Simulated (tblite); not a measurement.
**C$_{2}$H$_{12}$O$_{2}$Si$_{4}$: geometry relaxation (part 3 of 4)**

The same run, continued: C$_{2}$H$_{12}$O$_{2}$Si$_{4}$; GFN2-xTB geometry optimisation, gas phase (tblite 0.8.0). It belongs to a series of runs on one base structure; here: constitutional isomer.

Geometry of the input (Å):
```
C  -2.2588  1.8957  0.1751
C  -1.3444  0.9679  0.3155
Si -1.2092  -0.4635  -0.8397
Si -2.7823  -1.9231  -0.2406
O  0.3556  -1.1062  -0.7145
Si 1.3932  0.2132  -0.3776
O  2.8846  0.1036  -1.2537
Si 4.1232  -0.0654  -0.0600
H  -2.9993  1.8994  -0.6157
H  -2.3329  2.7399  0.8831
H  -0.6268  1.0214  1.1517
H  -1.4457  0.0716  -2.2006
H  -3.6233  -2.1904  -1.4000
H  -2.2089  -3.1624  0.2927
H  -3.6388  -1.2990  0.7972
H  1.6992  0.1326  1.0910
H  0.7551  1.5085  -0.5755
H  3.7995  -1.2739  0.7286
H  5.3958  -0.2151  -0.7488
H  4.0588  1.1557  0.7692
```

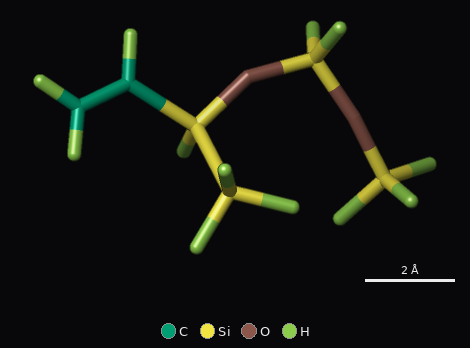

Figure 1. The geometry at step 149 of the log (stick view, seen at a tilt).

**Trajectory as extended XYZ, continued**
```
20
Properties=species:S:1:pos:R:3:forces:R:3 step=114 energy=-697.28497
C    -3.2486    2.0536   -0.1621   -0.0040   0.0050   0.0020
C    -2.1601    1.4324    0.2632    0.0130   0.0020   0.0270
Si   -1.2192    0.0922   -0.6774    0.0240  -0.0400  -0.0010
Si   -2.0780   -2.0239   -0.3210   -0.0170   0.0240   0.0460
O     0.2951    0.0671   -0.0596   -0.0250  -0.0050  -0.0130
Si    1.6270    0.7697    0.5136   -0.0240   0.0290  -0.0280
O     2.9006   -0.0055   -0.0962    0.0050  -0.0080  -0.0070
Si    4.1935   -0.9086   -0.4436   -0.0060  -0.0160  -0.0080
H    -3.6649    1.8488   -1.1350   -0.0330  -0.0060  -0.0010
H    -3.7697    2.7933    0.4275    0.0070   0.0040  -0.0210
H    -1.7798    1.6810    1.2488   -0.0020   0.0150   0.0130
H    -1.0684    0.5398   -2.0721   -0.0050  -0.0090  -0.0150
H    -2.8570   -2.5075   -1.4696    0.0280   0.0130  -0.0100
H    -1.0816   -3.0623   -0.0345    0.0010  -0.0030  -0.0150
H    -3.0229   -2.0576    0.8084    0.0270  -0.0030  -0.0170
H     1.6043    0.5901    1.9586    0.0040  -0.0170   0.0110
H     1.7134    2.1421    0.0342    0.0240   0.0030   0.0080
H     4.0853   -2.1564    0.3114    0.0150  -0.0070   0.0100
H     4.1681   -1.1551   -1.8863   -0.0130   0.0370   0.0340
H     5.3578   -0.1225   -0.0307   -0.0210  -0.0200  -0.0140
20
Properties=species:S:1:pos:R:3:forces:R:3 step=119 energy=-697.28976
C    -3.2944    2.0147   -0.1871    0.0020   0.0260  -0.0190
C    -2.1813    1.4492    0.2540   -0.0250  -0.0350  -0.0190
Si   -1.1961    0.1237   -0.6667   -0.0350   0.0490  -0.0100
Si   -2.0209   -2.0041   -0.3159    0.0190  -0.0290  -0.0130
O     0.3054    0.1615   -0.0281    0.0260   0.0120  -0.0100
Si    1.6567    0.8140    0.5557    0.0350  -0.0740   0.0360
O     2.8982   -0.0052   -0.0651    0.0050   0.0160  -0.0010
Si    4.1403   -0.9541   -0.4671   -0.0030   0.0020   0.0100
H    -3.7084    1.7742   -1.1558    0.0330  -0.0040   0.0800
H    -3.8376    2.7522    0.3847   -0.0240   0.0030  -0.0140
H    -1.8143    1.7326    1.2370   -0.0110   0.0080  -0.0560
H    -1.0449    0.5540   -2.0698    0.0010  -0.0090   0.0320
H    -2.8012   -2.4753   -1.4707    0.0470   0.0030   0.0050
H    -1.0107   -3.0354   -0.0431   -0.0180   0.0180  -0.0320
H    -2.9617   -2.0708    0.8100   -0.0140   0.0080   0.0420
H     1.6350    0.5870    1.9950   -0.0170   0.0100   0.0050
H     1.8120    2.1933    0.1186   -0.0190   0.0010  -0.0200
H     4.0289   -2.2054    0.2799   -0.0210  -0.0280   0.0090
H     4.0433   -1.1719   -1.9092    0.0110   0.0120   0.0000
H     5.3465   -0.2235   -0.0786    0.0080   0.0110  -0.0260
20
Properties=species:S:1:pos:R:3:forces:R:3 step=125 energy=-697.29846
C    -3.4063    1.9383   -0.2451    0.0600  -0.0810   0.0130
C    -2.2472    1.4952    0.2210   -0.0660   0.0660  -0.0100
Si   -1.1406    0.2243   -0.6384    0.0020  -0.0020   0.0870
Si   -1.8740   -1.9401   -0.3024    0.0230   0.0130  -0.0270
O     0.3292    0.3387    0.0639   -0.0490   0.0270   0.0570
Si    1.7217    0.8590    0.6808   -0.0010   0.0260  -0.0670
O     2.9010   -0.0094    0.0067    0.1050  -0.0500   0.0150
Si    4.0109   -1.0562   -0.5269   -0.0450   0.0240  -0.0310
H    -3.7874    1.5966   -1.1940   -0.0210   0.0180  -0.0220
H    -4.0316    2.6461    0.2805    0.0640  -0.0270   0.0050
H    -1.9095    1.8600    1.1860    0.0070   0.0240  -0.0110
H    -0.9319    0.6433   -2.0329   -0.0090   0.0220  -0.0290
H    -2.6252   -2.4085   -1.4760   -0.0110  -0.0220   0.0200
H    -0.8070   -2.9246   -0.0852   -0.0150  -0.0030   0.0080
H    -2.7954   -2.0751    0.8376    0.0270  -0.0060  -0.0280
H     1.7084    0.5779    2.1113   -0.0420  -0.0060  -0.0320
H     1.9471    2.2466    0.2879   -0.0020  -0.0640   0.0210
H     3.8613   -2.3247    0.1856   -0.0440  -0.0030   0.0260
H     3.7635   -1.2273   -1.9606    0.0400   0.0300   0.0490
H     5.3079   -0.4495   -0.2223   -0.0250   0.0130  -0.0440
20
Properties=species:S:1:pos:R:3:forces:R:3 step=131 energy=-697.31094
C    -3.4858    1.8614   -0.2893   -0.0230   0.0550  -0.0300
C    -2.2949    1.5432    0.1928    0.0430  -0.0390   0.0200
Si   -1.0963    0.3154   -0.5983    0.0220  -0.0450  -0.0730
Si   -1.7414   -1.8818   -0.3030   -0.0080  -0.0200   0.0460
O     0.3315    0.5221    0.1630   -0.0350  -0.0060   0.0040
Si    1.7781    0.8823    0.7656   -0.0360  -0.0300   0.0450
O     2.9011   -0.0592    0.0942   -0.0350  -0.0010   0.0000
Si    3.8916   -1.1429   -0.5772    0.0030   0.0150   0.0510
H    -3.8503    1.4460   -1.2164    0.0360  -0.0140   0.0160
H    -4.1528    2.5619    0.1924    0.0290  -0.0340   0.0380
H    -1.9760    1.9811    1.1334   -0.0490   0.0640  -0.0240
H    -0.8518    0.7216   -1.9971   -0.0120   0.0090   0.0480
H    -2.4808   -2.3706   -1.4731   -0.0440  -0.0020  -0.0210
H    -0.6469   -2.8403   -0.1195    0.0460  -0.0030   0.0180
H    -2.6394   -2.0868    0.8474    0.0300   0.0170  -0.0490
H     1.7314    0.5562    2.1841   -0.0160  -0.0010   0.0140
H     2.0992    2.2548    0.4119    0.0350   0.0410  -0.0250
H     3.7175   -2.4203    0.1177   -0.0180   0.0280  -0.0170
H     3.5318   -1.2413   -1.9900    0.0130  -0.0080  -0.0200
H     5.2291   -0.5920   -0.3611    0.0180  -0.0290  -0.0400
20
Properties=species:S:1:pos:R:3:forces:R:3 step=137 energy=-697.32600
C    -3.5468    1.7920   -0.3414    0.1240  -0.0660   0.0830
C    -2.3364    1.5938    0.1642   -0.0760   0.0270  -0.0660
Si   -1.0485    0.4043   -0.5509   -0.0080   0.0180   0.0380
Si   -1.5850   -1.8269   -0.3027    0.0320  -0.0200  -0.0440
O     0.3239    0.7026    0.2809    0.0240  -0.0270   0.0330
Si    1.8106    0.8828    0.8686   -0.0140   0.0750   0.0240
O     2.8545   -0.1401    0.1883   -0.0300  -0.0810  -0.0870
Si    3.7358   -1.2196   -0.6310    0.0140   0.0930   0.0650
H    -3.8786    1.2701   -1.2261    0.0080   0.0230   0.0250
H    -4.2630    2.4704    0.1008    0.0390  -0.0230  -0.0340
H    -2.0581    2.1444    1.0574   -0.0090  -0.0140  -0.0190
H    -0.7455    0.8255   -1.9281   -0.0080   0.0200  -0.0580
H    -2.3165   -2.3115   -1.4839    0.0020  -0.0030   0.0300
H    -0.4326   -2.7251   -0.1512    0.0080   0.0150  -0.0090
H    -2.4530   -2.1120    0.8468   -0.0300   0.0060   0.0200
H     1.7558    0.5231    2.2785   -0.0330   0.0200   0.0080
H     2.2561    2.2250    0.5180   -0.0020  -0.0050   0.0240
H     3.5438   -2.5121    0.0255    0.0170  -0.0050   0.0030
H     3.2690   -1.2572   -2.0165   -0.0120   0.0200  -0.0070
H     5.1090   -0.7189   -0.5195   -0.0460  -0.0730  -0.0280
20
Properties=species:S:1:pos:R:3:forces:R:3 step=143 energy=-697.34627
C    -3.5913    1.6644   -0.3874   -0.1170   0.0360  -0.0650
C    -2.3656    1.6474    0.1105    0.0700   0.0010   0.0000
Si   -0.9689    0.5258   -0.5002    0.0690  -0.0050  -0.0120
Si   -1.3805   -1.7378   -0.3059   -0.0470   0.0310   0.0370
O     0.3338    0.8747    0.4300   -0.0240   0.0440  -0.0040
Si    1.8450    0.8834    0.9899   -0.0430   0.0000  -0.0100
O     2.7442   -0.2341    0.2495    0.0310  -0.0440  -0.0350
Si    3.5171   -1.2988   -0.6874   -0.1180   0.0210  -0.0030
H    -3.8955    1.0385   -1.2120    0.0900  -0.0710   0.0330
H    -4.3634    2.3197   -0.0111    0.0200   0.0100   0.0170
H    -2.1537    2.3287    0.9263    0.0660  -0.0290   0.0560
H    -0.6110    0.9829   -1.8587    0.0140  -0.0060   0.0150
H    -2.1166   -2.2355   -1.4768    0.0140  -0.0160  -0.0030
H    -0.1712   -2.5595   -0.1884    0.0240  -0.0160  -0.0230
H    -2.2138   -2.0942    0.8544    0.0080   0.0120  -0.0160
H     1.7822    0.4828    2.3891   -0.0300   0.0330  -0.0150
H     2.4409    2.1739    0.6709   -0.0470   0.0060   0.0180
H     3.3083   -2.6086   -0.0783    0.0150  -0.0430   0.0360
H     2.9335   -1.2401   -2.0241   -0.0480   0.0130  -0.0720
H     4.9212   -0.9029   -0.7128    0.0530   0.0220   0.0460
20
Properties=species:S:1:pos:R:3:forces:R:3 step=149 energy=-697.36422
C    -3.5837    1.5583   -0.4204    0.0760  -0.0140   0.0680
C    -2.3566    1.6873    0.0604    0.0660  -0.0430   0.0620
Si   -0.8841    0.6207   -0.4666   -0.0060   0.0620   0.0550
Si   -1.2221   -1.6513   -0.3085    0.0380  -0.0760   0.0230
O     0.3319    1.0205    0.5581    0.0720   0.0310   0.0120
Si    1.8548    0.8739    1.0778   -0.1100  -0.0150  -0.0290
O     2.6086   -0.3014    0.2689    0.0020  -0.0550  -0.0110
Si    3.2825   -1.3550   -0.7521    0.0250   0.0290   0.0390
H    -3.8222    0.8028   -1.1511   -0.0120   0.0070  -0.0440
H    -4.4038    2.1874   -0.1072    0.0080  -0.0200  -0.0110
H    -2.1770    2.4481    0.8120   -0.0050   0.0330  -0.0200
H    -0.4569    1.1205   -1.7849    0.0330  -0.0070  -0.0680
H    -1.9585   -2.1759   -1.4667    0.0160  -0.0010  -0.0280
H     0.0255   -2.4236   -0.2139   -0.0270   0.0060  -0.0430
H    -2.0169   -2.0591    0.8580   -0.0350   0.0110   0.0370
H     1.7893    0.4380    2.4656   -0.0260   0.0300  -0.0170
H     2.5720    2.1051    0.7815   -0.0660   0.0410   0.0130
H     3.0760   -2.6786   -0.1617    0.0010   0.0320  -0.0350
H     2.6359   -1.2158   -2.0576   -0.0230  -0.0120   0.0110
H     4.7001   -0.9912   -0.8139   -0.0260  -0.0390  -0.0120
20
Properties=species:S:1:pos:R:3:forces:R:3 step=155 energy=-697.37174
C    -3.5592    1.5184   -0.4134    0.0510   0.0190   0.0220
C    -2.3342    1.6843    0.0623   -0.0320   0.0090  -0.0330
Si   -0.8519    0.6354   -0.4571   -0.0290  -0.0050  -0.0020
Si   -1.2012   -1.6394   -0.2965    0.0150   0.0100  -0.0350
O     0.3458    1.0886    0.5635   -0.0010  -0.0240  -0.0050
Si    1.8562    0.8841    1.0892   -0.0120   0.0210  -0.0120
O     2.5744   -0.3031    0.2656    0.0240  -0.0080   0.0180
Si    3.2317   -1.3585   -0.7639   -0.0070   0.0110   0.0160
H    -3.7879    0.7443   -1.1284    0.0170  -0.0150  -0.0090
H    -4.3902    2.1435   -0.1231    0.0000  -0.0110   0.0190
H    -2.1696    2.4783    0.7811    0.0150   0.0100   0.0170
H    -0.4172    1.1087   -1.7866    0.0030  -0.0060  -0.0140
H    -1.9339   -2.1466   -1.4683    0.0220   0.0080   0.0200
H     0.0455   -2.4102   -0.2230   -0.0020  -0.0330  -0.0100
H    -2.0032   -2.0524    0.8645   -0.0090   0.0100   0.0140
H     1.7740    0.4328    2.4693   -0.0150   0.0090   0.0160
H     2.5835    2.1147    0.8167   -0.0210   0.0120   0.0070
H     2.9981   -2.6797   -0.1826    0.0030  -0.0030  -0.0190
H     2.5769   -1.1994   -2.0627   -0.0100  -0.0040   0.0000
H     4.6572   -1.0333   -0.8289   -0.0140  -0.0120  -0.0100
20
Properties=species:S:1:pos:R:3:forces:R:3 step=161 energy=-697.37483
C    -3.5494    1.4980   -0.4056    0.0280  -0.0130   0.0270
C    -2.3204    1.6822    0.0515   -0.0180   0.0220  -0.0170
Si   -0.8417    0.6401   -0.4878    0.0350  -0.0130   0.0160
Si   -1.2040   -1.6300   -0.2967   -0.0210  -0.0040   0.0020
O     0.3529    1.0910    0.5376   -0.0060  -0.0170  -0.0290
Si    1.8557    0.8969    1.0854   -0.0130  -0.0020   0.0130
O     2.5989   -0.2817    0.2693    0.0210   0.0200   0.0220
Si    3.2293   -1.3546   -0.7583   -0.0090  -0.0100  -0.0270
H    -3.7692    0.7262   -1.1270   -0.0060   0.0120   0.0070
H    -4.3899    2.0957   -0.0870   -0.0020   0.0060  -0.0110
H    -2.1545    2.4690    0.7794    0.0020  -0.0130  -0.0100
H    -0.4012    1.1045   -1.8187   -0.0120  -0.0010   0.0010
H    -1.9536   -2.1530   -1.4483   -0.0010   0.0080  -0.0130
H     0.0220   -2.4331   -0.2211    0.0040  -0.0100   0.0110
H    -2.0142   -1.9915    0.8787    0.0260  -0.0040  -0.0120
H     1.7540    0.4379    2.4625   -0.0070   0.0080   0.0050
H     2.5653    2.1428    0.8374    0.0030  -0.0060  -0.0080
H     2.9724   -2.6747   -0.1846   -0.0080   0.0030   0.0010
H     2.5813   -1.1913   -2.0612   -0.0140   0.0090   0.0190
H     4.6610   -1.0637   -0.8281   -0.0020   0.0050   0.0000
20
Properties=species:S:1:pos:R:3:forces:R:3 step=167 energy=-697.37701
C    -3.5371    1.4767   -0.3962   -0.0650   0.0080  -0.0770
C    -2.3062    1.6904    0.0376    0.0380  -0.0310   0.0360
Si   -0.8256    0.6448   -0.4943   -0.0160   0.0190  -0.0300
Si   -1.1828   -1.6246   -0.2981    0.0310   0.0000   0.0280
O     0.3647    1.1040    0.5276    0.0380  -0.0110   0.0060
Si    1.8578    0.8982    1.0975    0.0110  -0.0070   0.0150
O     2.6053   -0.2902    0.2978    0.0250   0.0210   0.0170
Si    3.1960   -1.3584   -0.7616   -0.0170   0.0420   0.0450
H    -3.7526    0.6944   -1.1076   -0.0030  -0.0160   0.0200
H    -4.3849    2.0698   -0.0888    0.0050   0.0140   0.0200
H    -2.1443    2.4899    0.7513    0.0200   0.0060   0.0000
H    -0.3979    1.1125   -1.8298    0.0050  -0.0160   0.0180
H    -1.9330   -2.1314   -1.4535   -0.0320  -0.0270  -0.0320
H     0.0341   -2.4442   -0.2199   -0.0090   0.0210  -0.0070
H    -1.9838   -1.9829    0.8831   -0.0070  -0.0080  -0.0090
H     1.7360    0.4434    2.4761   -0.0010   0.0180  -0.0270
H     2.5686    2.1447    0.8510    0.0110  -0.0310   0.0000
H     2.9307   -2.6800   -0.1952   -0.0030   0.0020  -0.0090
H     2.5200   -1.1617   -2.0436   -0.0190  -0.0020  -0.0120
H     4.6302   -1.0845   -0.8557   -0.0110  -0.0010  -0.0030
20
Properties=species:S:1:pos:R:3:forces:R:3 step=173 energy=-697.38162
C    -3.5206    1.4552   -0.3878    0.0540  -0.0070   0.0610
C    -2.2840    1.6900    0.0252   -0.0130  -0.0030  -0.0270
Si   -0.8003    0.6465   -0.5085   -0.0080  -0.0280  -0.0180
Si   -1.1575   -1.6238   -0.3036   -0.0280  -0.0030  -0.0230
O     0.4165    1.1283    0.4714   -0.0300   0.0120  -0.0030
Si    1.8749    0.9106    1.1193   -0.0100   0.0030  -0.0130
O     2.6398   -0.3071    0.3841    0.0240  -0.0350  -0.0370
Si    3.1324   -1.3455   -0.7525    0.0090   0.0250  -0.0080
H    -3.7388    0.6379   -1.0570   -0.0110  -0.0030  -0.0090
H    -4.3706    2.0460   -0.0805    0.0280   0.0210  -0.0080
H    -2.1113    2.5203    0.7023   -0.0160  -0.0300  -0.0170
H    -0.3934    1.0868   -1.8580    0.0130   0.0140  -0.0030
H    -1.9203   -2.1175   -1.4628    0.0050  -0.0050   0.0400
H     0.0412   -2.4678   -0.2318    0.0180   0.0280  -0.0140
H    -1.9524   -1.9785    0.8821   -0.0280  -0.0060  -0.0050
H     1.6782    0.4745    2.4921    0.0100   0.0150   0.0330
H     2.6252    2.1332    0.8768   -0.0060  -0.0020   0.0120
H     2.8583   -2.6787   -0.2214   -0.0080  -0.0070   0.0040
H     2.4122   -1.0987   -2.0044   -0.0200   0.0100   0.0410
H     4.5653   -1.1009   -0.9076    0.0160   0.0000  -0.0050
20
Properties=species:S:1:pos:R:3:forces:R:3 step=179 energy=-697.38494
C    -3.5083    1.4377   -0.3730    0.0010   0.0160  -0.0130
C    -2.2644    1.6804    0.0098   -0.0170  -0.0090   0.0030
Si   -0.7871    0.6368   -0.5369    0.0150   0.0040   0.0280
Si   -1.1614   -1.6265   -0.3068   -0.0260  -0.0040  -0.0120
O     0.4371    1.1212    0.4341   -0.0020  -0.0010   0.0030
Si    1.8782    0.9118    1.1224   -0.0100   0.0080   0.0100
O     2.6712   -0.3082    0.4190   -0.0030  -0.0040   0.0030
Si    3.1191   -1.3349   -0.7458    0.0010  -0.0090   0.0070
H    -3.7398    0.6147   -1.0314   -0.0220   0.0100   0.0060
H    -4.3471    2.0430   -0.0617    0.0130  -0.0290  -0.0040
H    -2.0911    2.5162    0.6778    0.0400   0.0110  -0.0020
H    -0.3861    1.0830   -1.8853    0.0130   0.0030  -0.0120
H    -1.9372   -2.1283   -1.4507   -0.0060  -0.0160  -0.0080
H     0.0413   -2.4649   -0.2416    0.0030   0.0080   0.0060
H    -1.9635   -1.9657    0.8794    0.0090  -0.0030   0.0000
H     1.6525    0.5020    2.5002    0.0060  -0.0090   0.0000
H     2.6400    2.1291    0.8933   -0.0120   0.0220  -0.0080
H     2.8297   -2.6707   -0.2262    0.0120   0.0010  -0.0060
H     2.3595   -1.0561   -1.9662   -0.0040   0.0040   0.0040
H     4.5522   -1.1099   -0.9327   -0.0120  -0.0020  -0.0060
20
Properties=species:S:1:pos:R:3:forces:R:3 step=185 energy=-697.38626
C    -3.5022    1.4445   -0.3707   -0.0340  -0.0190  -0.0170
C    -2.2557    1.6776    0.0069    0.0230   0.0070   0.0070
Si   -0.7850    0.6280   -0.5438   -0.0080   0.0040  -0.0260
Si   -1.1700   -1.6347   -0.3155    0.0280   0.0080   0.0160
O     0.4353    1.1057    0.4335   -0.0070  -0.0020   0.0060
Si    1.8754    0.9106    1.1250    0.0310  -0.0040   0.0130
O     2.6771   -0.3143    0.4378   -0.0040   0.0140   0.0050
Si    3.1161   -1.3303   -0.7401   -0.0170  -0.0080   0.0030
H    -3.7468    0.6202   -1.0231    0.0100   0.0070   0.0000
H    -4.3376    2.0524   -0.0592   -0.0010   0.0180   0.0210
H    -2.0647    2.5138    0.6705   -0.0060   0.0030  -0.0120
H    -0.3808    1.0912   -1.8883    0.0070  -0.0270   0.0180
H    -1.9423   -2.1453   -1.4563   -0.0160  -0.0150  -0.0150
H     0.0392   -2.4646   -0.2433   -0.0080   0.0040  -0.0040
H    -1.9633   -1.9706    0.8778   -0.0030  -0.0010  -0.0120
H     1.6544    0.5064    2.5046    0.0000  -0.0020   0.0100
H     2.6222    2.1357    0.8845   -0.0030   0.0030  -0.0030
H     2.8398   -2.6723   -0.2305    0.0040   0.0000   0.0020
H     2.3386   -1.0401   -1.9459   -0.0060  -0.0030  -0.0110
H     4.5450   -1.1032   -0.9464    0.0090   0.0110  -0.0030
```

Time and hardware: the GFN2-xTB geometry optimisation behind this (20 atoms in its input) took 2.4 s (wall time) on one thread of Arm Neoverse V2, with a peak memory of 0.18 GiB. The host was shared, so the time is rough.
